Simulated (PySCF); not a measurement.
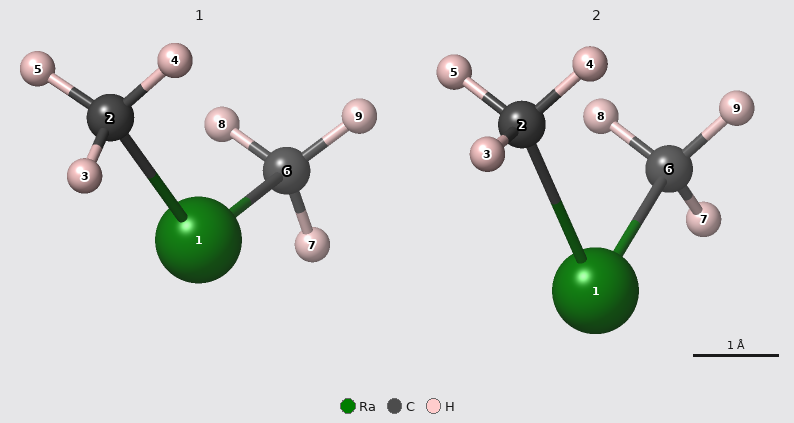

Two geometries of C2H6Ra, drawn at one scale. One is the start of a relaxation, the other its converged end. Style: ball-and-stick. Shown from a free direction.

Theory: RKS PBE0, Ra CRENBL with ECP78, C def2-SVP, H def2-SVP; non-relativistic Hamiltonian with scalar-relativistic core potentials; density fitting in PySCF. Set-up: symmetry kept (C2v).

Which one is relaxed?

Structure 2 is the relaxed one. The atom that moves furthest after the best rigid fit is Ra1 (0.61 Å). Largest moves by element: Ra 0.61 Å, H 0.55 Å, C 0.42 Å. Some distances before and after: Ra1–C2 2.802 → 2.744 Å, C2–H3 1.090 → 1.110 Å. Among the angles between lasting bonds that change: C2–Ra1–C6 131.8° → 102.4°, Ra1–C2–H3 109.5° → 115.7°, H4–C2–H5 109.5° → 104.9°. The energy falls by 0.292 eV in 15 geometry steps. The largest force component goes from 1.3 to 0.0033 eV/Å.

Run time: the PySCF run behind this (9 atoms in its input) took 52 s on 2 threads of Arm Neoverse V1. The host was shared with other jobs.
